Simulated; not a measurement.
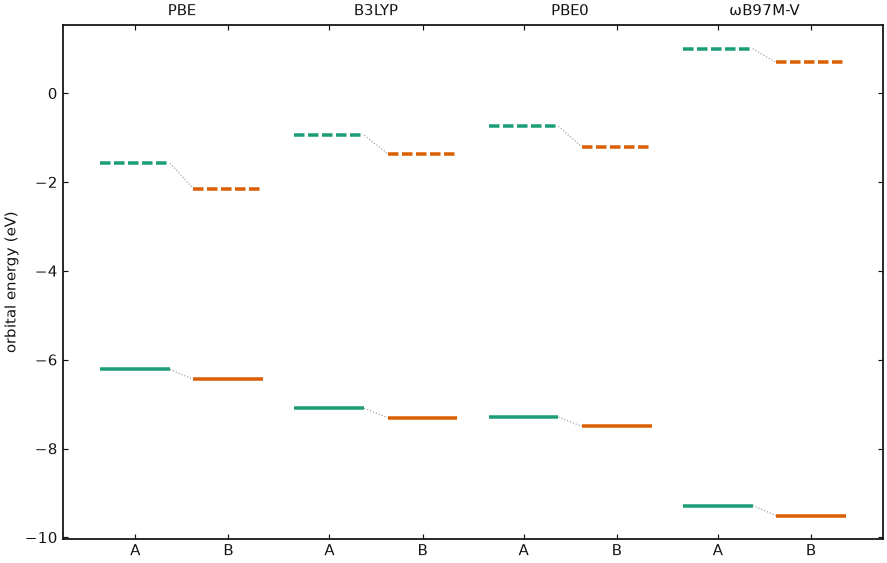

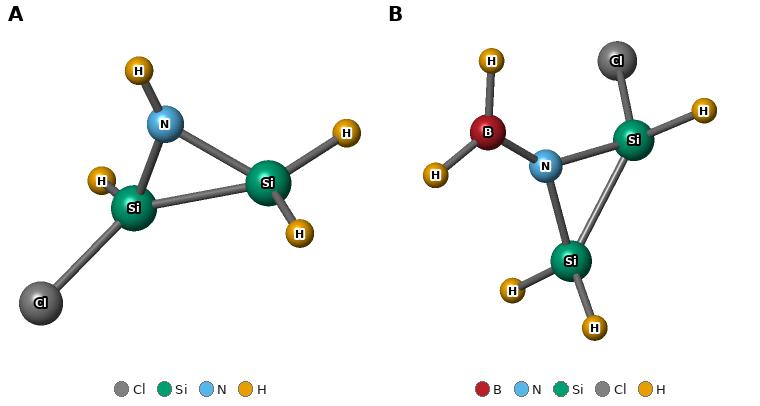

One change: A, Si₂NH₄Cl (SMILES Cl[Si@H]1N[SiH2]1), becomes B, BSi₂NH₅Cl (SMILES BN1[SiH2][Si@H]1Cl). H on N is replaced by BH₂. HOMO (solid) and LUMO (dashed) computed in def2-TZVPP at PBE0-D4/def2-TZVP geometries, both minima by their frequencies, gas phase. Empty levels above zero depend strongly on the basis.

Question: What does the change do to HOMO and LUMO?

Answer: PBE: the HOMO falls by 0.22 eV, the LUMO falls by 0.57 eV, and the separation goes from 4.64 to 4.30 eV. B3LYP: the HOMO falls by 0.21 eV, the LUMO falls by 0.41 eV, and the separation goes from 6.15 to 5.95 eV. PBE0: the HOMO falls by 0.21 eV, the LUMO falls by 0.46 eV, and the separation goes from 6.55 to 6.30 eV. ωB97M-V: the HOMO falls by 0.23 eV, the LUMO falls by 0.31 eV, and the separation goes from 10.29 to 10.21 eV.

Question: Do the functionals agree on the effect?

Answer: They agree on the direction for both levels; the HOMO shift lies between −0.23 and −0.21 eV and the LUMO shift between −0.57 and −0.31 eV, while the separations themselves differ by up to 5.9 eV between functionals.
